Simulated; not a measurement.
# States layer by layer in Hf₂CF₂ MXene monolayer

The density of states of Hf₂CF₂ MXene monolayer, projected onto the atoms of each layer (PBE-D3(BJ), 18 × 18 k-points in the plane). Symbols along the top name the layers, the dashed line is the Fermi level. The brightest or darkest 1 % of values share one colour.

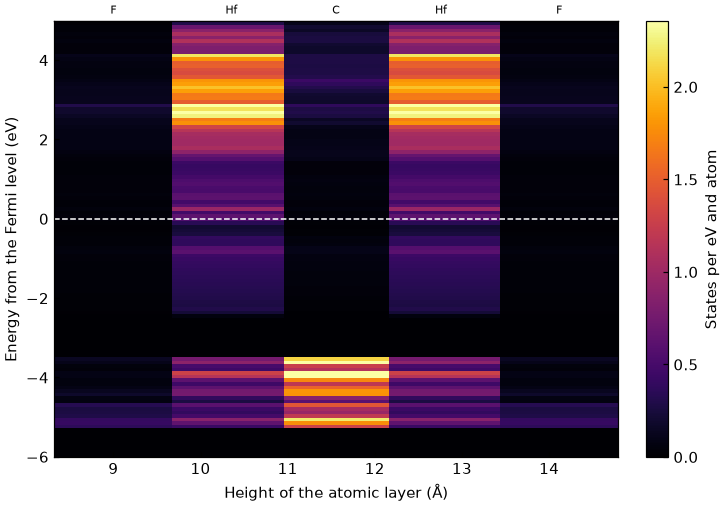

Within 1 eV of the Fermi level the Hf layers at 10.4 and 12.8 Å have the most states, 0.49 per eV and atom, and the F layers at 9.0 and 14.1 Å the fewest, 0.04. Spin–orbit coupling is left out. Whether such a sheet can be made isn't tested here.

Values given without a source come from calculations.

Run time: 44 s on 2 threads of Arm Neoverse V1, shared host (SCF, bands and DOS, PBE-D3(BJ), Hf2CF2, 5 atoms, k-mesh 18×18×1, cutoff 420 eV).
